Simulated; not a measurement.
# Tunnelling decay and corrugation (ordered overlayer): Ni(111)-(2x2)-Gd, bridge site; Pd(100)-p(2x2)-C, hollow site; and others

A simple barrier model says that the current falls as exp(−2κz) with κ = 0.512 √φ (Å⁻¹, φ in eV). How well does that hold over real surfaces, and how fast does atomic contrast fade as the tip draws back?

Set-up. Plane waves with PAW datasets (the program's set soft_2), functional as listed; relaxed slabs, Tersoff-Hamann images of the filled states within the window listed under the Fermi level. κ is fitted to the planar mean between 3 and 5 Å over the top atom; the model's barrier is the work function plus half the window. A setpoint is the mean density at the height named.

The runs side by side:

| surface | functional | work function (eV) | window (eV) | κ, model (Å⁻¹) | κ, fitted (Å⁻¹) | near setpoint (Å): corrugation (Å) | far setpoint (Å): corrugation (Å) |
| --- | --- | --- | --- | --- | --- | --- | --- |
| Ni(111)-(2x2)-Gd, bridge site | PBE-D3(BJ) | 2.37 | 0.30 | 0.81 | 0.74 | 3: 0.387 | 4.5: 0.151 |
| Ag(100)-p(2x2)-La, bridge site | LDA | 2.47 | 0.30 | 0.83 | 0.77 | 3: 1.357 | 5: 0.545 |
| Cu(110)-(1x2)-Li, longbridge site | LDA | 3.01 | 0.30 | 0.91 | 1.08 | 2.5: 1.242 | 4: 1.143 |
| W(110)-(rectangular two-atom cell)-I, hollow site | PBE | 3.63 | 0.40 | 1.00 | 1.13 | 3: 0.738 | 4.5: 0.304 |
| W(110)-(rectangular two-atom cell)-Bi, hollow site | PBEsol | 4.12 | 0.20 | 1.05 | 1.19 | 3: 0.812 | 4.5: 0.359 |
| Hf(0001)-(√3×√3)R30°-Cl, fcc site | LDA | 4.15 | 0.50 | 1.07 | 1.18 | 2.5: 0.638 | 4: 0.760 |
| Au(100)-p(2x2)-Co, hollow site | PBE | 4.18 | 0.40 | 1.07 | 1.12 | 3: 1.386 | 4.5: 0.842 |
| W(110)-(rectangular two-atom cell)-S, longbridge site | PBE | 4.69 | 0.30 | 1.13 | 1.21 | 3: 0.365 | 4.5: 0.184 |
| Fe(110)-(2x1)-Ge, longbridge site | LDA | 4.89 | 0.20 | 1.14 | 1.27 | 3: 0.835 | 5: 0.290 |
| Pd(100)-p(2x2)-C, hollow site | PBE | 5.21 | 0.40 | 1.19 | 1.22 | 3: 0.185 | 4.5: 0.060 |

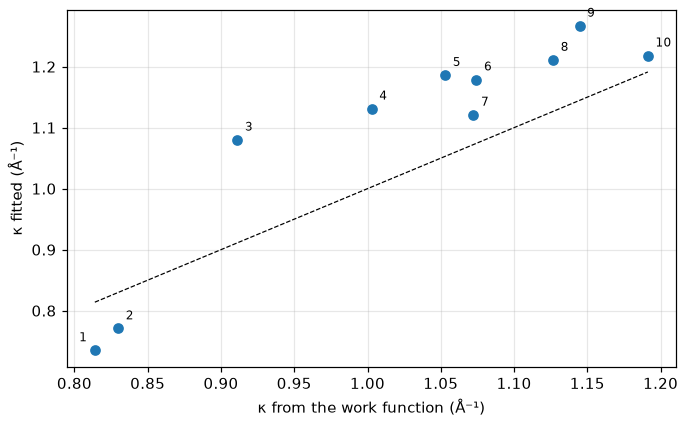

Fitted against model decay constants; points are numbered as the table's rows, and the dashed line marks equality.

What this shows: The fitted κ is 0.91 to 1.19 times the model's, and larger in 8 of 10. Momentum along the surface adds to κ² and raises it, while a barrier that has not reached its full height this near the surface lowers it. Worked for Ni(111)-(2x2)-Gd, bridge site: 0.512 × √(2.37 + 0.15) = 0.81 Å⁻¹; with the fitted 0.74 Å⁻¹ the current falls by exp(2 × 0.74) = 4.4 per Å.

What the numbers leave out: The model has an s-wave tip and no forces between tip and sample. Semilocal potentials reach the vacuum level too fast, without an image tail. The surfaces are built from prototypes and need not be the stable ones; functionals, windows and heights differ between rows (the narrowest window from 0.2 eV on is taken, and runs with charge in the vacuum are left out), and rows with Cr, Mn, Fe, Co, Ni or Gd rest on one magnetic start or none. The table is a selection: not every member that was run is listed.

Wall times in the study that this comes from, which may hold more runs than are used here, on shared hosts:

| run | level | formula | atoms | k-mesh | cutoff | hardware | runs | wall time |
| --- | --- | --- | --- | --- | --- | --- | --- | --- |
| relaxation of atoms | PBE-D3(BJ), spin-polarised | GdNi16 | 17 | 7×7×1 | 420 eV | 4 threads of Arm Neoverse V2 | 1 | 43 min |
| SCF and DOS | PBE-D3(BJ), spin-polarised | GdNi16 | 17 | 18×18×1 | 420 eV | 4 threads of Arm Neoverse V2 | 1 | 46 min |
| relaxation of atoms | LDA | LaAg16; Hf12Cl | 13 to 17 | 5×5×1 to 6×6×1 | 420 eV | 4 threads of Arm Neoverse V2 | 2 | 3.1 to 9 min each |
| SCF and DOS | LDA | LaAg16; Hf12Cl | 13 to 17 | 10×10×1 to 12×12×1 | 420 eV | 4 threads of Arm Neoverse V2 | 2 | 3.8 to 9.5 min each |
| relaxation of atoms | LDA | LiCu10 | 11 | 4×11×1 | 420 eV | 4 threads of Intel Xeon Platinum 8124M at 3.00GHz (Skylake/Cascade Lake) | 1 | 2.5 min |
| SCF and DOS | LDA | LiCu10 | 11 | 8×24×1 | 420 eV | 4 threads of Intel Xeon Platinum 8124M at 3.00GHz (Skylake/Cascade Lake) | 1 | 2.7 min |
| relaxation of atoms | PBE | W8I | 9 | 6×9×1 | 420 eV | 4 threads of Intel Xeon Platinum 8175M at 2.50GHz (Skylake/Cascade Lake) | 1 | 3.4 min |
| SCF and DOS | PBE | W8I | 9 | 14×20×1 | 420 eV | 4 threads of Intel Xeon Platinum 8175M at 2.50GHz (Skylake/Cascade Lake) | 1 | 3.6 min |
| relaxation of atoms | PBEsol | BiW8 | 9 | 6×9×1 | 420 eV | 4 threads of Arm Neoverse V1 | 1 | 1.9 min |
| SCF and DOS | PBEsol | BiW8 | 9 | 14×20×1 | 420 eV | 4 threads of Arm Neoverse V1 | 1 | 2.5 min |
| SCF | LDA | BiW8 | 9 | 14×20×1 | 420 eV | 4 threads of Arm Neoverse V1 | 1 | 2.1 min |
| SCF | PBE | BiW8 | 9 | 14×20×1 | 420 eV | 4 threads of Arm Neoverse V1 | 1 | 2.2 min |
| SCF | r2SCAN | Hf12Cl; Pd16C | 13 to 17 | 12×12×1 | 500 eV | 4 threads of Arm Neoverse V2 | 2 | 2.9 to 7.4 min each |
| SCF | PBE | Hf12Cl | 13 | 12×12×1 | 420 eV | 4 threads of Arm Neoverse V2 | 1 | 1.8 min |
| relaxation of atoms | PBE, spin-polarised | CoAu16 | 17 | 5×5×1 | 420 eV | 4 threads of Arm Neoverse V1 | 1 | 7.3 min |
| SCF and DOS | PBE, spin-polarised | CoAu16 | 17 | 10×10×1 | 420 eV | 4 threads of Arm Neoverse V1 | 1 | 17 min |
| relaxation of atoms | PBE | W8S | 9 | 6×9×1 | 420 eV | 2 threads of Intel Xeon Platinum 8488C (Sapphire Rapids) | 1 | 1.9 min |
| SCF and DOS | PBE | W8S | 9 | 14×20×1 | 420 eV | 2 threads of Intel Xeon Platinum 8488C (Sapphire Rapids) | 1 | 2.7 min |
| relaxation of atoms | LDA, spin-polarised | Fe8Ge | 9 | 6×12×1 | 420 eV | 4 threads of Arm Neoverse V1 | 1 | 10 min |
| SCF and DOS | LDA, spin-polarised | Fe8Ge | 9 | 14×26×1 | 420 eV | 4 threads of Arm Neoverse V1 | 1 | 20 min |
| relaxation of atoms | PBE | Pd16C | 17 | 5×5×1 | 420 eV | 4 threads of Arm Neoverse V2 | 1 | 2.8 min |
| SCF and DOS | PBE | Pd16C | 17 | 12×12×1 | 420 eV | 4 threads of Arm Neoverse V2 | 1 | 2.9 min |
| SCF | LDA | Pd16C | 17 | 12×12×1 | 420 eV | 4 threads of Arm Neoverse V2 | 1 | 2.7 min |
